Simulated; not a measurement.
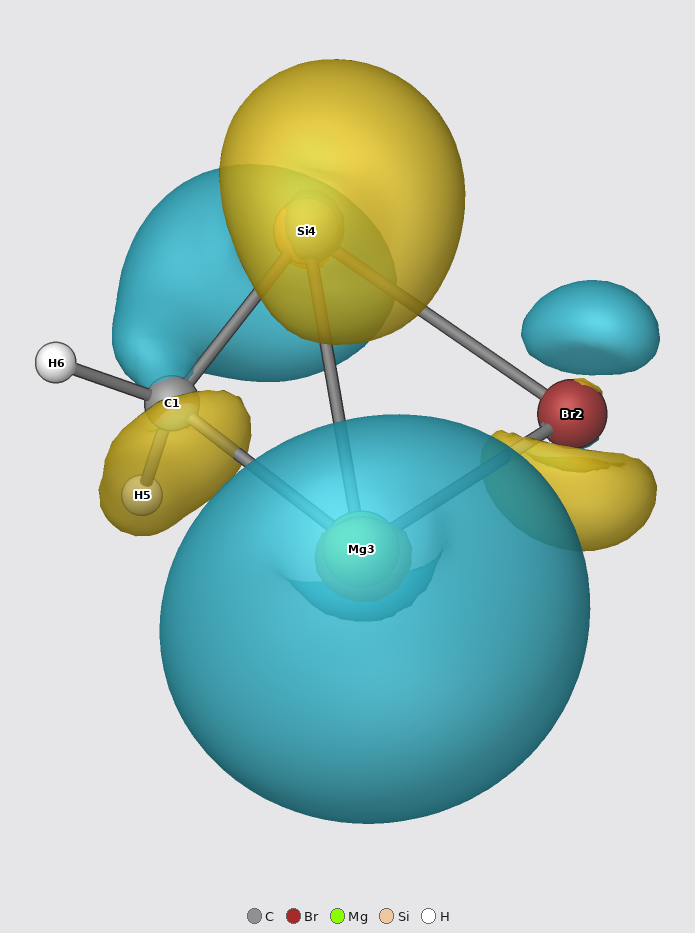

Figure. CH₂BrMgSi (charge +1). One frontier orbital at ±0.1 Å⁻³ᐟ² (yellow and cyan are the two phases), seen at a tilt.

Geometry: B3LYP/6-31G*.

All numbers below come from an electronic-structure code, isolated molecule in a Gaussian basis; Kohn-Sham density functional theory, functional PBE0.

```xyz
6

C     1.4627    1.1669   -1.2224
Br   -1.6675    0.3334   -0.9318
Mg   -0.1902    1.6108   -2.4352
Si    0.5281    0.8111    0.3338
H     1.7378    0.2482   -1.7754
H     2.3578    1.7816   -1.0868
```

**Which orbital is it: HOMO or LUMO?**

The LUMO, at −7.56 eV. It lies mainly on Mg3 (about 65 %), Si4 (about 25 %) and Br2 (about 5 %).

Cost: the run behind this (6 atoms in its input) needed 7.2 s of wall time on 2 threads of Arm Neoverse V2. The host was shared, and the program was a development build.
